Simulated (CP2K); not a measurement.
**B3LYP/6-31G(d) (spherical functions) run of GeSiH4O (SMILES [SiH3][O][GeH])**

Aim: the vertical singlet–triplet gap of GeSiH4O at B3LYP/6-31G* (spherical functions), from 2 runs. 

The calculation is run with CP2K 2026.2.

4 further runs of the same task are left out: 2 that didn't finish, 2 set aside as unsound or not needed. Runs told in other sessions of the task aren't counted.

## (1) The system as given

GeSiH4O: 7 atoms, total charge 0, spin state singlet. As SMILES, `[SiH3][O][GeH]`. Geometry: relaxed at PBE0-D4/def2-TZVP. This is one conformer, not always the lowest.

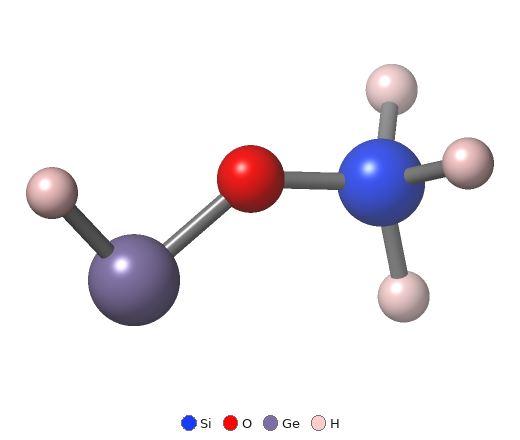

Viewed from a chosen angle; silicon blue, oxygen red, germanium purple, hydrogen pink.

## (2) The energy at B3LYP/6-31G(d) (spherical functions)

job.inp

```
&GLOBAL
  PROJECT job
  RUN_TYPE ENERGY
  PRINT_LEVEL MEDIUM
&END
&FORCE_EVAL
  METHOD Quickstep
  &DFT
    BASIS_SET_FILE_NAME ./6_31gs.basis
    POTENTIAL_FILE_NAME POTENTIAL
    &QS
      METHOD GAPW
      EPS_DEFAULT 1.0E-10
    &END
    &MGRID
      CUTOFF 280
      REL_CUTOFF 50
      NGRIDS 4
    &END
    &POISSON
      PERIODIC NONE
      POISSON_SOLVER MULTIPOLE
    &END
    &SCF
      SCF_GUESS ATOMIC
      EPS_SCF 1.0E-07
      MAX_SCF 80
      ADDED_MOS 10
      &DIAGONALIZATION
        ALGORITHM STANDARD
      &END
      &MIXING
        METHOD DIRECT_P_MIXING
        ALPHA 0.4
      &END
    &END
    &XC
      &XC_FUNCTIONAL
        &HYB_GGA_XC_B3LYP
        &END
      &END
      &HF
        FRACTION 0.2
        &SCREENING
          EPS_SCHWARZ 1.0E-10
        &END
        &MEMORY
          MAX_MEMORY 1050
        &END
      &END
    &END
    &PRINT
      &MOMENTS
        PERIODIC F
        REFERENCE COM
        MAX_MOMENT 1
      &END
      &MO ON
        ENERGIES T
        OCCUPATION_NUMBERS T
        NDIGITS 6
        &EACH
          QS_SCF 0
        &END
        ADD_LAST NUMERIC
      &END
      &LOWDIN ON
      &END
      &HIRSHFELD OFF
      &END
    &END
  &END
  &SUBSYS
    &CELL
      ABC 11.1 10.7 9.6
      PERIODIC NONE
    &END
    &COORD
      UNIT bohr
      Si    -1.4016099     1.2300227    -0.5603038
      O      1.0081689    -0.2632388     0.7061907
      Ge     2.3837005    -3.3187370     0.2536012
      H     -2.6630021    -0.3734099    -2.5016194
      H     -0.4930295     3.5929363    -1.7716182
      H     -3.2550532     1.8672384     1.4482861
      H      4.5368545    -2.8631241     2.3394809
    &END
    &TOPOLOGY
      &CENTER_COORDINATES
      &END
    &END
    &KIND Si
      BASIS_SET 6-31Gs
      POTENTIAL ALL
      LEBEDEV_GRID 194
      RADIAL_GRID 100
    &END
    &KIND O
      BASIS_SET 6-31Gs
      POTENTIAL ALL
      LEBEDEV_GRID 194
      RADIAL_GRID 100
    &END
    &KIND Ge
      BASIS_SET 6-31Gs
      POTENTIAL ALL
      LEBEDEV_GRID 194
      RADIAL_GRID 100
    &END
    &KIND H
      BASIS_SET 6-31Gs
      POTENTIAL ALL
      LEBEDEV_GRID 194
      RADIAL_GRID 100
    &END
  &END
&END
```

Launch:

```
OMP_NUM_THREADS=1 cp2k.psmp -i job.inp > job.out 2>&1
```

What it wrote:

```text
CP2K| version string:                                       CP2K version 2026.2
[...]
 GLOBAL| Method name                                                        CP2K
[...]
 GLOBAL| Run type                                                         ENERGY
[...]
 DFT| Spin restricted Kohn-Sham (RKS) calculation                            RKS
 DFT| Multiplicity                                                             1
[...]
 DFT| Charge                                                                   0
[...]
 FUNCTIONAL| HYB_GGA_XC_B3LYP:
[...]
 QS| Method:                                                                GAPW
[...]
 QS| Density cutoff [a.u.]:                                                140.0
[...]
 QS| Relative density cutoff [a.u.]:                                        25.0
[...]
                             - Atoms:                                          7
[...]
                             - Spherical basis functions:                     72
[...]
 Number of electrons:                                                         58
[...]
     1 P_Mix/Diag. 0.40E+00   12.4     0.40652462     -2444.0691382685 -2.44E+03
[...]
    15 DIIS/Diag.  0.16E-06    2.7     0.00000005     -2443.9075646276 -2.73E-12
  *** SCF run converged in    15 steps ***
[...]
  Overlap energy of the core charge distribution:               0.00000254551467
  Self energy of the core charge distribution:               -739.14773215335367
  Core Hamiltonian energy:                                  -1869.87956523862749
  Hartree energy:                                             179.89506300147866
  Exchange-correlation energy:                                -20.04113099794634
  Hartree-Fock Exchange energy:                               -21.47832722037310
[...]
                     Mulliken Population Analysis
 #  Atom  Element  Kind  Atomic population                           Net charge
       1     Si       1         13.406988                              0.593012
       2     O        2          8.601613                             -0.601613
       3     Ge       3         31.670752                              0.329248
       4     H        4          1.102560                             -0.102560
       5     H        4          1.084860                             -0.084860
       6     H        4          1.087752                             -0.087752
       7     H        4          1.045475                             -0.045475
 # Total charge                             58.000000                 -0.000000
[...]
  Dipole moment [Debye]
    X= -0.5922860E-01 Y= -0.5267737E+00 Z= -0.3590281E+00  Total=      0.6402341
 ENERGY| Total FORCE_EVAL ( QS ) energy [hartree]          -2443.907564627563261
[...]
```

It took 55 s on 1 thread of AMD EPYC 7R43 (Zen 3), shared host; peak memory 0.69 GiB.

## (3) The triplet

calc.inp

```
&GLOBAL
  PROJECT calc
  RUN_TYPE ENERGY
  PRINT_LEVEL MEDIUM
&END GLOBAL

&FORCE_EVAL
  METHOD Quickstep
  &DFT
    BASIS_SET_FILE_NAME ./6_31gs.basis
    POTENTIAL_FILE_NAME POTENTIAL
    CHARGE 0
    MULTIPLICITY 3
    UNRESTRICTED_KOHN_SHAM T
    ! Quickstep
    &QS
      METHOD GAPW
      EPS_DEFAULT 1.0E-10
    &END QS
    &MGRID
      CUTOFF 280
      REL_CUTOFF 50
      NGRIDS 4
    &END MGRID
    ! isolated system
    &POISSON
      PERIODIC NONE
      POISSON_SOLVER MULTIPOLE
    &END POISSON
    &SCF
      SCF_GUESS ATOMIC
      EPS_SCF 1.0E-06
      MAX_SCF 60
      ADDED_MOS 3
      &DIAGONALIZATION
        ALGORITHM STANDARD
      &END DIAGONALIZATION
      &MIXING
        METHOD DIRECT_P_MIXING
        ALPHA 0.4
      &END MIXING
    &END SCF
    ! functional
    &XC
      &XC_FUNCTIONAL
        &HYB_GGA_XC_B3LYP
        &END HYB_GGA_XC_B3LYP
      &END XC_FUNCTIONAL
      ! exact exchange
      &HF
        FRACTION 0.2
        &SCREENING
          EPS_SCHWARZ 1.0E-10
          SCREEN_ON_INITIAL_P F
        &END SCREENING
        &INTERACTION_POTENTIAL
          POTENTIAL_TYPE COULOMB
        &END INTERACTION_POTENTIAL
        &MEMORY
          MAX_MEMORY 1050
        &END MEMORY
      &END HF
    &END XC
    &PRINT
      &MOMENTS
        PERIODIC F
        REFERENCE COM
        MAX_MOMENT 1
      &END MOMENTS
      &MO ON
        ENERGIES T
        OCCUPATION_NUMBERS T
        NDIGITS 6
        &EACH
          QS_SCF 0
        &END EACH
        ADD_LAST NUMERIC
      &END MO
      &LOWDIN ON
      &END LOWDIN
      &HIRSHFELD OFF
      &END HIRSHFELD
    &END PRINT
  &END DFT
  &SUBSYS
    &CELL
      ABC [angstrom] 11.1 10.7 9.6
      PERIODIC NONE
    &END CELL
    &COORD
      Si    -0.741700     0.650900    -0.296500
      O      0.533500    -0.139300     0.373700
      Ge     1.261400    -1.756200     0.134200
      H     -1.409200    -0.197600    -1.323800
      H     -0.260900     1.901300    -0.937500
      H     -1.722500     0.988100     0.766400
      H      2.400800    -1.515100     1.238000
    &END COORD
    &TOPOLOGY
      &CENTER_COORDINATES
      &END CENTER_COORDINATES
    &END TOPOLOGY
    &KIND Si
      BASIS_SET 6-31Gs
      POTENTIAL ALL
      LEBEDEV_GRID 194
      RADIAL_GRID 100
    &END KIND
    &KIND O
      BASIS_SET 6-31Gs
      POTENTIAL ALL
      LEBEDEV_GRID 194
      RADIAL_GRID 100
    &END KIND
    &KIND Ge
      BASIS_SET 6-31Gs
      POTENTIAL ALL
      LEBEDEV_GRID 194
      RADIAL_GRID 100
    &END KIND
    &KIND H
      BASIS_SET 6-31Gs
      POTENTIAL ALL
      LEBEDEV_GRID 194
      RADIAL_GRID 100
    &END KIND
  &END SUBSYS
&END FORCE_EVAL
```

Launch:

```
OMP_NUM_THREADS=1 cp2k.psmp -i calc.inp -o calc.out
```

What it wrote, cut to the lines that bear on the results:

```text
CP2K| version string:                                       CP2K version 2026.2
[...]
 GLOBAL| Method name                                                        CP2K
[...]
 GLOBAL| Run type                                                         ENERGY
[...]
 DFT| Spin unrestricted (spin-polarized) Kohn-Sham calculation               UKS
 DFT| Multiplicity                                                             3
[...]
 DFT| Charge                                                                   0
[...]
 FUNCTIONAL| HYB_GGA_XC_B3LYP:
[...]
 QS| Method:                                                                GAPW
[...]
 QS| Density cutoff [a.u.]:                                                140.0
[...]
 QS| Relative density cutoff [a.u.]:                                        25.0
[...]
                             - Atoms:                                          7
[...]
                             - Spherical basis functions:                     72
[...]
 Number of electrons:                                                         30
[...]
     1 P_Mix/Diag. 0.40E+00   14.4     0.30816733     -2444.1137461529 -2.44E+03
[...]
    17 DIIS/Diag.  0.48E-06    5.2     0.00000042     -2443.8300795690 -5.46E-12
  *** SCF run converged in    17 steps ***
[...]
  Overlap energy of the core charge distribution:               0.00000254551494
  Self energy of the core charge distribution:               -739.14773215335367
  Core Hamiltonian energy:                                  -1869.88539712094507
  Hartree energy:                                             179.93182356031386
  Exchange-correlation energy:                                -20.00848970607191
  Hartree-Fock Exchange energy:                               -21.47781356593035
[...]
  Ideal and single determinant S**2 :                    2.000000       2.004748
[...]
                     Mulliken Population Analysis
 #  Atom  Element  Kind  Atomic population (alpha,beta) Net charge  Spin moment
       1     Si       1         6.685265     6.709288     0.605447    -0.024022
       2     O        2         4.398329     4.176438    -0.574767     0.221891
[...]
  Dipole moment [Debye]
    X= -0.9461191E-01 Y= -0.5970530E+00 Z= -0.4191854E+00  Total=      0.7356223
 ENERGY| Total FORCE_EVAL ( QS ) energy [hartree]          -2443.830079568956080
[...]
```

It took 1.7 min on 1 thread of AMD EPYC 7R43 (Zen 3), shared host; peak memory 0.85 GiB.

## (4) Outcome

Level: B3LYP/6-31G* (spherical functions).

```
                                        quantity           value
                           singlet: total energy  -2443.90756 Eh
                          singlet: dipole moment          0.64 D
                            singlet: HOMO energy        -6.54 eV
                            singlet: LUMO energy        -2.65 eV
                          singlet: HOMO–LUMO gap         3.90 eV
                           triplet: total energy  -2443.83008 Eh
                          triplet: dipole moment          0.74 D
     triplet: HOMO energy (highest over α and β)        -4.51 eV
                                   triplet: ⟨S²⟩           2.005
vertical energy of the triplet above the singlet        2.108 eV
```

At this shape the triplet lies 2.11 eV (203 kJ/mol) above the singlet.
